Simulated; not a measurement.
Run report: CdGa₂, geometry relaxation (part 1 of 3)

System: CdGa₂ (6 atoms in the cell).
Method: DFT PBE, scalar-relativistic, plane waves, PAW, no spin polarisation.

The structure was built on a prototype by a generator; it need not be a known phase. It belongs to a series of runs on one base structure; here: CaCl2 type (Pnnm, No. 58). Figures and captions count atoms from 1; the log counts them from 0 in places.

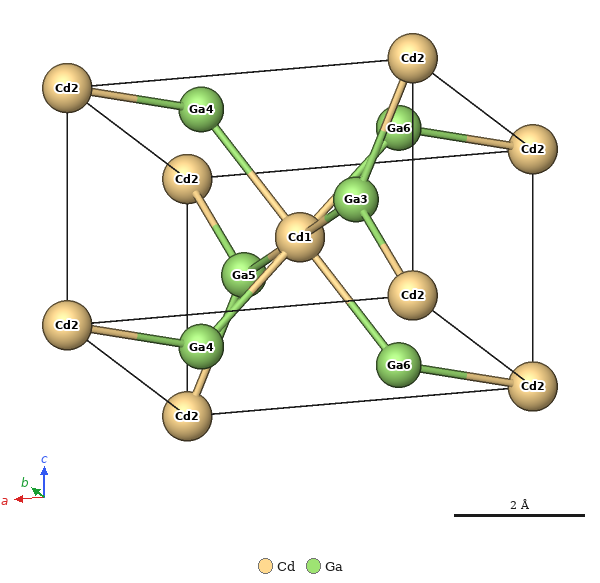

The input geometry (ball-and-stick view of the cell of the calculation, seen at an oblique angle; atoms are numbered from 1 in the order of the input).

## The input
```yaml
crystal:
  lattice:
    - [5.6377572168, 0.0, 0.0]
    - [0.0, 5.8094196961, 0.0]
    - [0.0, 0.0, 3.7946442805]
  atoms:
    - { symbol: Cd, position: [0.5, 0.5, 0.5] }
    - { symbol: Cd, position: [0.0, 0.0, 0.0] }
    - { symbol: Ga, position: [0.225, 0.825, 0.5] }
    - { symbol: Ga, position: [0.725, 0.675, 0.0] }
    - { symbol: Ga, position: [0.775, 0.175, 0.5] }
    - { symbol: Ga, position: [0.275, 0.325, 0.0] }
basis:
  ecutwfc: 420
kpoints:
  mp_grid: { grid: [4, 4, 4] }
hamiltonian:
  xc: pbe
scf:
  occupations: { method: gaussian, width: 0.1 }
  lower_state_search: "off"
output:
  forces: true
  stress: true
  eigenvalues: true
relax:
  adjacent_minimum: "off"
  f_tol: 0.04
  max_steps: 70
  cell: { stress_tol: 0.4 }
```

Hardware: 1 thread of AMD EPYC (Zen 3), 192 GiB of memory available, shared host.

Launch command:
```bash
dft run input.yaml --threads 1 --pin off --max-ram 2560MiB --backend cpu --events-out ev --progress --plain --runs-dir out
```

## Log
```
Engine: dft, x86_64-unknown-linux-gnu
Pseudopotentials: kind: paw
Pseudopotential: Cd, paw, valence charge 20, recommended cutoff 420 eV (normal), Cd.paw
Pseudopotential: Ga, paw, valence charge 13, recommended cutoff 420 eV (normal), Ga.paw
Functional definition: PBE
  parameter kappa = 0.804
  parameter beta = 0.06672455060314922
  exchange = pbe_x(kappa = kappa, mu = beta*pi^2/3)
  correlation = pbe_c(beta = beta)
Crystal: 6 atoms, lattice volume = 124.283 Å³
Basis set: ecut = 420 eV, 2441 PW (Γ), exchange–correlation on 80×80×54 points (8 copies of the dense FFT grid, shifted against one another)
Bands: 56, of which v1, the nominal top of the filled ones, is band 46 counted from 1 (45 counted from 0)
Symmetry: 8 space group operations
Space group: Pnnm (ITA 58), of the structure as read, at distance tolerance 5.0e-5 Å
k-points: 27 of 64
Non-local potential: Cd, projectors of the file, l = 0: 3, l = 1: 2, l = 2: 2, l = 3: 1
Non-local potential: Ga, projectors of the file, l = 0: 2, l = 1: 2, l = 2: 3, l = 3: 1
PAW form: soft (Blöchl's): semilocal exchange-correlation on the pseudo side does not see the compensation charge
PAW one-centre angular grid: Cd, 590 points (default); XC on 64 Gauss nodes
PAW one-centre angular grid: Ga, 590 points (default); XC on 64 Gauss nodes
Initial density: superposition of atomic densities (neutral atoms: chi_scale 0, normalization atom), corrected by the library's trained network
Initial wavefunctions: pseudopotential atomic-orbital guess
Functional: x = pbe(κ = 0.804, μ = 0.2195149727645171), c = pbe(β = 0.06672455060314922)
SCF iter   1: F=—  HF=-31637.464141 eV  |F-HF|=—  |Δ(HF+E_count)|=         —  Δρ=2.48e-3  dr2=7.51e-3  ethr=1.77e-3  ⟨swp⟩=6.0  Hψ=5229  notcnv=0  defer=11
preconditioner: auto → LDOS  [insulator: Δε(μ)=0.216 eV  Ē_g=15.258 eV  σ=0.100 eV  W_gap=0.87  n_scr=38 (ndim 8)  ℏωp=29.0 eV  f_vac=0.012  D(μ)=1.21/eV (n_scr^D=4)  ε∞_Penn≈4.6  β→1.0]
SCF iter   2: F=—  HF=-31637.464860 eV  |F-HF|=—  |Δ(HF+E_count)|=   7.19e-4  Δρ=1.83e-3  dr2=3.56e-3  ethr=8.17e-6  ⟨swp⟩=2.1  Hψ=2993  notcnv=0  defer=15
SCF iter   3: F=—  HF=-31637.464032 eV  |F-HF|=—  |Δ(HF+E_count)|=   8.28e-4  Δρ=9.26e-4  dr2=8.63e-4  ethr=3.87e-6  ⟨swp⟩=2.0  Hψ=2667  notcnv=0  defer=15
SCF iter   4: F=—  HF=-31637.463755 eV  |F-HF|=—  |Δ(HF+E_count)|=   2.77e-4  Δρ=2.15e-4  dr2=5.11e-5  ethr=9.38e-7  ⟨swp⟩=2.7  Hψ=2691  notcnv=0  defer=15
SCF iter   5: F=—  HF=-31637.463739 eV  |F-HF|=—  |Δ(HF+E_count)|=   1.58e-5  Δρ=3.75e-5  dr2=1.55e-6  ethr=5.55e-8  ⟨swp⟩=2.0  Hψ=1945  notcnv=0  defer=15
SCF iter   6: F=—  HF=-31637.463738 eV  |F-HF|=—  |Δ(HF+E_count)|=   3.66e-7  Δρ=1.20e-5  dr2=1.11e-7  ethr=1.69e-9  ⟨swp⟩=2.0  Hψ=2451  notcnv=0  defer=15
SCF iter   7: F=-31637.463738 eV  HF=-31637.463738 eV  |F-HF|=6.35e-9  |Δ(HF+E_count)|=   4.32e-8  Δρ=2.48e-6  dr2=5.12e-9  ethr=1.09e-10  ⟨swp⟩=8.4  Hψ=6193  notcnv=0
SCF 1 converged in 7 iterations: F = -31637.463738 eV  dr2 = 5.12e-9
  greatest PAW one-centre occupation: 1.000 electrons in one spin orbital (limit 2), on the Cd atom at site 1 (counted from 0), in its partial waves of l = 0
relax step   1: F+E_penalty+E_count = -31637.46373834 eV  Δ(F+E_penalty+E_count) = +0.000e0 eV  max|allowed force component| = 4.744e-1 eV/Å  Δτ_max = 0.0000 Å  P = +16.004 GPa  Ω = 124.283 Å³  (7 SCF iters, dr2 threshold 1.00e-7 eV, accepted)
Crystal: 6 atoms, lattice volume = 141.233 Å³
Basis set: ecut = 420 eV, 2755 PW (Γ), exchange–correlation on 80×80×54 points (8 copies of the dense FFT grid, shifted against one another)
Initial density: handed on by an earlier stage of this run
Initial wavefunctions: those handed on with the density
iter 1 solved again at ethr=9.40e-5 eV; its pass at ethr=3.10e-3 eV (dr2=8.65e-2 eV) is discarded
SCF iter   1: F=—  HF=-31638.637920 eV  |F-HF|=—  |Δ(HF+E_count)|=         —  Δρ=7.73e-3  dr2=8.71e-2  ethr=9.40e-5  ⟨swp⟩=1.6  Hψ=8635  notcnv=0
preconditioner: auto → LDOS  [insulator: Δε(μ)=0.134 eV  Ē_g=14.770 eV  σ=0.100 eV  W_gap=0.53  n_scr=38 (ndim 8)  ℏωp=27.2 eV  f_vac=0.026  D(μ)=1.18/eV (n_scr^D=4)  ε∞_Penn≈4.4  β→1.0]
SCF iter   2: F=—  HF=-31638.657146 eV  |F-HF|=—  |Δ(HF+E_count)|=   1.92e-2  Δρ=1.08e-2  dr2=1.33e-1  ethr=9.40e-5  ⟨swp⟩=2.0  Hψ=3024  notcnv=0
SCF iter   3: F=—  HF=-31638.612961 eV  |F-HF|=—  |Δ(HF+E_count)|=   4.42e-2  Δρ=1.07e-3  dr2=1.00e-3  ethr=9.40e-5  ⟨swp⟩=2.0  Hψ=3052  notcnv=0  defer=38
SCF iter   4: F=—  HF=-31638.612924 eV  |F-HF|=—  |Δ(HF+E_count)|=   3.76e-5  Δρ=1.52e-4  dr2=1.84e-5  ethr=1.09e-6  ⟨swp⟩=2.0  Hψ=2767  notcnv=0  defer=38
SCF iter   5: F=—  HF=-31638.612965 eV  |F-HF|=—  |Δ(HF+E_count)|=   4.13e-5  Δρ=9.23e-5  dr2=7.77e-6  ethr=2.00e-8  ⟨swp⟩=2.8  Hψ=3113  notcnv=0  defer=38
SCF iter   6: F=-31638.612958 eV  HF=-31638.612958 eV  |F-HF|=2.06e-8  |Δ(HF+E_count)|=   7.35e-6  Δρ=7.82e-6  dr2=7.06e-8  ethr=6.52e-10  ⟨swp⟩=7.6  Hψ=8253  notcnv=0
SCF 2 converged in 6 iterations: F = -31638.612958 eV  dr2 = 7.06e-8
[... from here on the iterations of each SCF are left out, up to the last one ...]
relax step   2: F+E_penalty+E_count = -31638.61295761 eV  Δ(F+E_penalty+E_count) = -1.149e0 eV  max|allowed force component| = 2.112e-1 eV/Å  Δτ_max = 0.0441 Å  P = +5.646 GPa  Ω = 141.233 Å³  energy of the carried Pulay correction = -5.823e-3 eV  (6 SCF iters, dr2 threshold 6.00e-7 eV, accepted)
Crystal: 6 atoms, lattice volume = 150.976 Å³
Basis set: ecut = 420 eV, 2965 PW (Γ), exchange–correlation on 80×80×54 points (8 copies of the dense FFT grid, shifted against one another)
preconditioner: auto → LDOS  [metal: Δε(μ)=0.037 eV  Ē_g=14.398 eV  σ=0.100 eV  W_gap=0.21  n_scr=38 (ndim 8)  ℏωp=26.3 eV  f_vac=0.033  D(μ)=1.54/eV (n_scr^D=4)  β→1.0]
SCF 3 converged in 6 iterations: F = -31639.072932 eV  dr2 = 6.01e-8
relax step   3: F+E_penalty+E_count = -31639.07293169 eV  Δ(F+E_penalty+E_count) = -4.600e-1 eV  max|allowed force component| = 2.521e-1 eV/Å  Δτ_max = 0.1949 Å  P = +0.892 GPa  Ω = 150.976 Å³  energy of the carried Pulay correction = -8.848e-3 eV  (6 SCF iters, dr2 threshold 6.00e-7 eV, accepted)
Crystal: 6 atoms, lattice volume = 153.045 Å³
Basis set: ecut = 420 eV, 3025 PW (Γ), exchange–correlation on 80×80×54 points (8 copies of the dense FFT grid, shifted against one another)
preconditioner: auto → LDOS  [metal: Δε(μ)=0.059 eV  Ē_g=14.270 eV  σ=0.100 eV  W_gap=0.32  n_scr=38 (ndim 8)  ℏωp=26.2 eV  f_vac=0.027  D(μ)=2.90/eV (n_scr^D=10)  β→1.0]
SCF 4 converged in 7 iterations: F = -31639.332396 eV  dr2 = 8.53e-8
relax step   4: F+E_penalty+E_count = -31639.33239581 eV  Δ(F+E_penalty+E_count) = -2.595e-1 eV  max|allowed force component| = 3.393e-1 eV/Å  Δτ_max = 0.1969 Å  P = -0.966 GPa  Ω = 153.045 Å³  energy of the carried Pulay correction = -9.464e-3 eV  (7 SCF iters, dr2 threshold 6.00e-7 eV, accepted)
Crystal: 6 atoms, lattice volume = 151.276 Å³
Basis set: ecut = 420 eV, 2969 PW (Γ), exchange–correlation on 80×80×54 points (8 copies of the dense FFT grid, shifted against one another)
preconditioner: auto → LDOS  [metal: Δε(μ)=0.060 eV  Ē_g=14.304 eV  σ=0.100 eV  W_gap=0.32  n_scr=38 (ndim 8)  ℏωp=26.3 eV  f_vac=0.020  D(μ)=4.88/eV (n_scr^D=38)  β→1.0]
SCF 5 converged in 7 iterations: F = -31639.601247 eV  dr2 = 4.93e-7
relax step   5: F+E_penalty+E_count = -31639.60124687 eV  Δ(F+E_penalty+E_count) = -2.689e-1 eV  max|allowed force component| = 2.563e-1 eV/Å  Δτ_max = 0.1957 Å  P = -1.577 GPa  Ω = 151.276 Å³  energy of the carried Pulay correction = -8.938e-3 eV  (7 SCF iters, dr2 threshold 6.00e-7 eV, accepted)
Crystal: 6 atoms, lattice volume = 144.273 Å³
Basis set: ecut = 420 eV, 2823 PW (Γ), exchange–correlation on 80×80×54 points (8 copies of the dense FFT grid, shifted against one another)
preconditioner: auto → LDOS  [metal: Δε(μ)=0.080 eV  Ē_g=14.427 eV  σ=0.100 eV  W_gap=0.43  n_scr=38 (ndim 8)  ℏωp=27.0 eV  f_vac=0.019  D(μ)=4.30/eV (n_scr^D=34)  β→1.0]
SCF 6 converged in 7 iterations: F = -31639.776220 eV  dr2 = 1.44e-7
relax step   6: F+E_penalty+E_count = -31639.77621969 eV  Δ(F+E_penalty+E_count) = -1.750e-1 eV  max|allowed force component| = 1.974e-1 eV/Å  Δτ_max = 0.1074 Å  P = -0.511 GPa  Ω = 144.273 Å³  energy of the carried Pulay correction = -6.791e-3 eV  (7 SCF iters, dr2 threshold 6.00e-7 eV, accepted)
Crystal: 6 atoms, lattice volume = 138.513 Å³
Basis set: ecut = 420 eV, 2731 PW (Γ), exchange–correlation on 80×80×54 points (8 copies of the dense FFT grid, shifted against one another)
preconditioner: auto → LDOS  [insulator: Δε(μ)=0.107 eV  Ē_g=14.542 eV  σ=0.100 eV  W_gap=0.54  n_scr=38 (ndim 8)  ℏωp=27.5 eV  f_vac=0.023  D(μ)=3.44/eV (n_scr^D=20)  ε∞_Penn≈4.6  β→1.0]
SCF 7 converged in 6 iterations: F = -31639.903587 eV  dr2 = 2.99e-7
relax step   7: F+E_penalty+E_count = -31639.90358709 eV  Δ(F+E_penalty+E_count) = -1.274e-1 eV  max|allowed force component| = 2.510e-1 eV/Å  Δτ_max = 0.0887 Å  P = +0.713 GPa  Ω = 138.513 Å³  energy of the carried Pulay correction = -4.939e-3 eV  (6 SCF iters, dr2 threshold 6.00e-7 eV, accepted)
Crystal: 6 atoms, lattice volume = 133.144 Å³
Basis set: ecut = 420 eV, 2581 PW (Γ), exchange–correlation on 80×80×54 points (8 copies of the dense FFT grid, shifted against one another)
preconditioner: auto → LDOS  [metal: Δε(μ)=0.030 eV  Ē_g=14.672 eV  σ=0.100 eV  W_gap=0.17  n_scr=42 (ndim 8)  ℏωp=28.1 eV  f_vac=0.020  D(μ)=2.76/eV (n_scr^D=16)  β→1.0]
SCF 8 converged in 6 iterations: F = -31640.123280 eV  dr2 = 4.25e-7
relax step   8: F+E_penalty+E_count = -31640.12328004 eV  Δ(F+E_penalty+E_count) = -2.197e-1 eV  max|allowed force component| = 2.428e-1 eV/Å  Δτ_max = 0.1589 Å  P = +1.252 GPa  Ω = 133.144 Å³  energy of the carried Pulay correction = -3.140e-3 eV  (6 SCF iters, dr2 threshold 6.00e-7 eV, accepted)
Crystal: 6 atoms, lattice volume = 129.120 Å³
Basis set: ecut = 420 eV, 2527 PW (Γ), exchange–correlation on 80×80×54 points (8 copies of the dense FFT grid, shifted against one another)
preconditioner: auto → LDOS  [metal: Δε(μ)=0.060 eV  Ē_g=14.801 eV  σ=0.100 eV  W_gap=0.33  n_scr=38 (ndim 8)  ℏωp=28.5 eV  f_vac=0.022  D(μ)=2.44/eV (n_scr^D=10)  β→1.0]
SCF 9 converged in 6 iterations: F = -31640.245110 eV  dr2 = 3.23e-7
relax step   9: F+E_penalty+E_count = -31640.24510953 eV  Δ(F+E_penalty+E_count) = -1.218e-1 eV  max|allowed force component| = 1.551e-1 eV/Å  Δτ_max = 0.1457 Å  P = +1.058 GPa  Ω = 129.120 Å³  energy of the carried Pulay correction = -1.741e-3 eV  (6 SCF iters, dr2 threshold 6.00e-7 eV, accepted)
Crystal: 6 atoms, lattice volume = 130.750 Å³
Basis set: ecut = 420 eV, 2567 PW (Γ), exchange–correlation on 80×80×54 points (8 copies of the dense FFT grid, shifted against one another)
preconditioner: auto → LDOS  [insulator: Δε(μ)=0.155 eV  Ē_g=14.778 eV  σ=0.100 eV  W_gap=0.70  n_scr=38 (ndim 8)  ℏωp=28.3 eV  f_vac=0.027  D(μ)=0.87/eV (n_scr^D=2)  ε∞_Penn≈4.7  β→1.0]
SCF 10 converged in 5 iterations: F = -31640.280346 eV  dr2 = 1.26e-7
relax step  10: F+E_penalty+E_count = -31640.28034583 eV  Δ(F+E_penalty+E_count) = -3.524e-2 eV  max|allowed force component| = 1.349e-2 eV/Å  Δτ_max = 0.1028 Å  P = -0.463 GPa  Ω = 130.750 Å³  energy of the carried Pulay correction = -2.313e-3 eV  (5 SCF iters, dr2 threshold 6.00e-7 eV, accepted)
Crystal: 6 atoms, lattice volume = 130.378 Å³
Basis set: ecut = 420 eV, 2531 PW (Γ), exchange–correlation on 80×80×54 points (8 copies of the dense FFT grid, shifted against one another)
preconditioner: auto → LDOS  [metal: Δε(μ)=0.044 eV  Ē_g=14.787 eV  σ=0.100 eV  W_gap=0.24  n_scr=38 (ndim 8)  ℏωp=28.4 eV  f_vac=0.025  D(μ)=2.21/eV (n_scr^D=10)  β→1.0]
SCF 11 converged in 5 iterations: F = -31640.282637 eV  dr2 = 3.20e-7
relax step  11: F+E_penalty+E_count = -31640.28263727 eV  Δ(F+E_penalty+E_count) = -2.291e-3 eV  max|allowed force component| = 3.629e-3 eV/Å  Δτ_max = 0.0083 Å  P = +0.461 GPa  Ω = 130.378 Å³  energy of the carried Pulay correction = -2.183e-3 eV  (5 SCF iters, dr2 threshold 6.00e-7 eV, accepted)
Crystal: 6 atoms, lattice volume = 130.893 Å³
Basis set: ecut = 420 eV, 2559 PW (Γ), exchange–correlation on 80×80×54 points (8 copies of the dense FFT grid, shifted against one another)
preconditioner: auto → LDOS  [insulator: Δε(μ)=0.106 eV  Ē_g=14.769 eV  σ=0.100 eV  W_gap=0.54  n_scr=38 (ndim 8)  ℏωp=28.3 eV  f_vac=0.027  D(μ)=1.89/eV (n_scr^D=8)  ε∞_Penn≈4.7  β→1.0]
SCF 12 converged in 5 iterations: F = -31640.284624 eV  dr2 = 7.78e-8
relax step  12: F+E_penalty+E_count = -31640.28462381 eV  Δ(F+E_penalty+E_count) = -1.987e-3 eV  max|allowed force component| = 3.346e-4 eV/Å  Δτ_max = 0.0012 Å  P = +0.007 GPa  Ω = 130.893 Å³  energy of the carried Pulay correction = -2.363e-3 eV  (5 SCF iters, dr2 threshold 6.00e-7 eV, accepted)
Basis set: ecut = 420 eV, 2559 PW (Γ), exchange–correlation on 96×72×54 points (8 copies of the dense FFT grid, shifted against one another)
Initial wavefunctions: pseudopotential atomic-orbital guess (no wavefunctions were taken with the density)
preconditioner: auto → LDOS  [insulator: Δε(μ)=0.103 eV  Ē_g=14.769 eV  σ=0.100 eV  W_gap=0.53  n_scr=38 (ndim 8)  ℏωp=28.3 eV  f_vac=0.027  D(μ)=1.89/eV (n_scr^D=8)  ε∞_Penn≈4.7  β→1.0]
SCF 13 converged in 7 iterations: F = -31640.363286 eV  dr2 = 1.11e-9
relax step  13: F+E_penalty+E_count = -31640.36328551 eV  Δ(F+E_penalty+E_count) = -7.866e-2 eV  max|allowed force component| = 6.624e-3 eV/Å  Δτ_max = 0.0000 Å  P = +1.019 GPa  Ω = 130.893 Å³  stress off target by 2.78e0 GPa  SCF on the basis re-selected at this cell (its energy is not comparable with the rows above)  (7 SCF iters)
basis re-selected at this cell: Δ(F+E_penalty+E_count) = -7.866e-2 eV, ΔP = +1.012 GPa vs the last step (what re-selecting the basis moved, of the pressure what is left beyond the Pulay correction that the steps carried, after the strain that the cell walked since its last selection, with what the two solves' SCF thresholds leave and, on support functions, any second-order correction that the steps lacked; it is no measure of the basis error at this ecutwfc). The dense FFT grid was sized anew with the basis: this SCF ran on 48×36×27 points, the steps before it on 40×40×27, so part of this shift can come from that change (see relax.cell in the input reference). This SCF's stress stands 2.78e0 GPa from its target on what of the cell is left free (relax.cell.stress_tol is 4.00e-1 GPa) and its largest allowed force component is 6.62e-3 eV/Å (relax.f_tol is 4.00e-2 eV/Å): not within both, so this SCF does not close the relaxation
Crystal: 6 atoms, lattice volume = 130.772 Å³
Basis set: ecut = 420 eV, 2583 PW (Γ), exchange–correlation on 96×72×54 points (8 copies of the dense FFT grid, shifted against one another)
preconditioner: auto → LDOS  [metal: Δε(μ)=0.093 eV  Ē_g=14.757 eV  σ=0.100 eV  W_gap=0.41  n_scr=38 (ndim 8)  ℏωp=28.3 eV  f_vac=0.026  D(μ)=1.19/eV (n_scr^D=4)  β→1.0]
SCF 14 converged in 5 iterations: F = -31640.399620 eV  dr2 = 2.42e-7
relax step  14: F+E_penalty+E_count = -31640.39961951 eV  Δ(F+E_penalty+E_count) = -3.633e-2 eV  max|allowed force component| = 7.004e-3 eV/Å  Δτ_max = 0.0026 Å  P = +0.764 GPa  Ω = 130.772 Å³  energy of the carried Pulay correction = +2.200e-5 eV  (5 SCF iters, dr2 threshold 6.00e-7 eV, accepted)
Crystal: 6 atoms, lattice volume = 134.555 Å³
Basis set: ecut = 420 eV, 2647 PW (Γ), exchange–correlation on 96×72×54 points (8 copies of the dense FFT grid, shifted against one another)
preconditioner: auto → LDOS  [insulator: Δε(μ)=0.124 eV  Ē_g=14.631 eV  σ=0.100 eV  W_gap=0.56  n_scr=38 (ndim 8)  ℏωp=27.9 eV  f_vac=0.021  D(μ)=1.68/eV (n_scr^D=4)  ε∞_Penn≈4.6  β→1.0]
SCF 15 converged in 5 iterations: F = -31640.392313 eV  dr2 = 5.45e-7
relax step  15: F+E_penalty+E_count = -31640.39231344 eV  Δ(F+E_penalty+E_count) = +7.306e-3 eV  max|allowed force component| = 2.924e-2 eV/Å  Δτ_max = 0.0289 Å  P = -0.712 GPa  Ω = 134.555 Å³  energy of the carried Pulay correction = -1.135e-3 eV  (5 SCF iters, dr2 threshold 6.00e-7 eV, rejected (line search))
Crystal: 6 atoms, lattice volume = 132.524 Å³
Basis set: ecut = 420 eV, 2631 PW (Γ), exchange–correlation on 96×72×54 points (8 copies of the dense FFT grid, shifted against one another)
preconditioner: auto → LDOS  [insulator: Δε(μ)=0.273 eV  Ē_g=14.677 eV  σ=0.100 eV  W_gap=0.83  n_scr=38 (ndim 8)  ℏωp=28.1 eV  f_vac=0.021  D(μ)=1.52/eV (n_scr^D=4)  ε∞_Penn≈4.7  β→1.0]
SCF 16 converged in 7 iterations: F = -31640.410921 eV  dr2 = 1.30e-9
relax step  16: F+E_penalty+E_count = -31640.41092078 eV  Δ(F+E_penalty+E_count) = -1.130e-2 eV  max|allowed force component| = 3.461e-3 eV/Å  Δτ_max = 0.0031 Å  P = +0.133 GPa  Ω = 132.524 Å³  energy of the carried Pulay correction = -5.031e-4 eV  (7 SCF iters, accepted)
Crystal: 6 atoms, lattice volume = 132.836 Å³
Basis set: ecut = 420 eV, 2607 PW (Γ), exchange–correlation on 96×72×54 points (8 copies of the dense FFT grid, shifted against one another)
preconditioner: auto → LDOS  [metal: Δε(μ)=0.024 eV  Ē_g=14.679 eV  σ=0.100 eV  W_gap=0.13  n_scr=38 (ndim 8)  ℏωp=28.1 eV  f_vac=0.022  D(μ)=2.07/eV (n_scr^D=10)  β→1.0]
SCF 17 converged in 5 iterations: F = -31640.413185 eV  dr2 = 1.67e-7
  greatest PAW one-centre occupation: 1.000 electrons in one spin orbital (limit 2), on the Cd atom at site 0 (counted from 0), in its partial waves of l = 0
relax step  17: F+E_penalty+E_count = -31640.41318489 eV  Δ(F+E_penalty+E_count) = -2.264e-3 eV  max|allowed force component| = 1.859e-2 eV/Å  Δτ_max = 0.0017 Å  P = -0.123 GPa  Ω = 132.836 Å³  energy of the carried Pulay correction = -6.035e-4 eV  (5 SCF iters, dr2 threshold 6.00e-7 eV, accepted)
iter 1 solved again at ethr=4.73e-8 eV; its pass at ethr=3.10e-3 eV (dr2=4.35e-5 eV) is discarded
SCF iter   1: F=—  HF=-31640.410268 eV  |F-HF|=—  |Δ(HF+E_count)|=         —  Δρ=5.88e-4  dr2=1.11e-5  ethr=4.73e-8  ⟨swp⟩=3.0  Hψ=9190  notcnv=0
preconditioner: auto → LDOS  [insulator: Δε(μ)=0.282 eV  Ē_g=14.679 eV  σ=0.100 eV  W_gap=0.50  n_scr=38 (ndim 8)  ℏωp=28.1 eV  f_vac=0.021  D(μ)=2.08/eV (n_scr^D=10)  ε∞_Penn≈4.7  β→1.0]
SCF iter   2: F=—  HF=-31640.413592 eV  |F-HF|=—  |Δ(HF+E_count)|=   3.32e-3  Δρ=2.21e-5  dr2=6.66e-7  ethr=1.21e-8  ⟨swp⟩=2.1  Hψ=2493  notcnv=0
SCF iter   3: F=—  HF=-31640.413607 eV  |F-HF|=—  |Δ(HF+E_count)|=   1.43e-5  Δρ=2.62e-5  dr2=4.87e-7  ethr=7.24e-10  ⟨swp⟩=2.0  Hψ=2538  notcnv=0
SCF iter   4: F=—  HF=-31640.413606 eV  |F-HF|=—  |Δ(HF+E_count)|=   4.47e-7  Δρ=2.67e-6  dr2=9.01e-9  ethr=5.29e-10  ⟨swp⟩=2.0  Hψ=2538  notcnv=0
SCF iter   5: F=-31640.413606 eV  HF=-31640.413606 eV  |F-HF|=1.31e-9  |Δ(HF+E_count)|=   2.86e-9  Δρ=1.20e-6  dr2=1.59e-9  ethr=4.17e-12  ⟨swp⟩=4.5  Hψ=5566  notcnv=0
SCF 18 converged in 5 iterations: F = -31640.413606 eV  dr2 = 1.59e-9
relax step  18: F+E_penalty+E_count = -31640.41360608 eV  Δ(F+E_penalty+E_count) = -4.212e-4 eV  max|allowed force component| = 1.872e-2 eV/Å  Δτ_max = 0.0000 Å  P = -0.126 GPa  Ω = 132.836 Å³  stress off target by 3.35e-1 GPa  SCF on the basis re-selected at this cell (its energy is not comparable with the rows above)  (5 SCF iters)
```

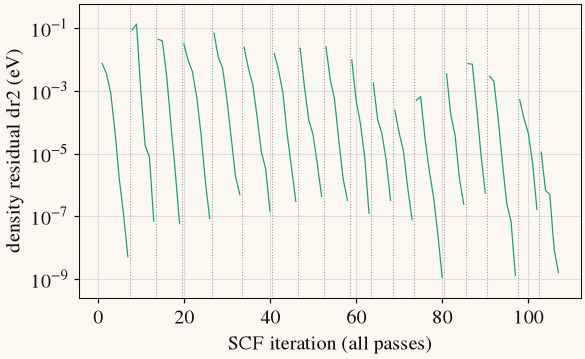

Convergence of the self-consistent field: density residual dr2 against the SCF iteration. The dotted lines part the SCF passes of the relaxation: geometry steps, rejected trials and re-solves on a re-selected basis. The 18 passes take 5 to 7 iterations each, 107 in all.

The PBE cell relaxation behind this (6 atoms in its input) needed 4.4 min on one thread of AMD EPYC 7R43 (Zen 3). The machine was shared, and the program was a development build.
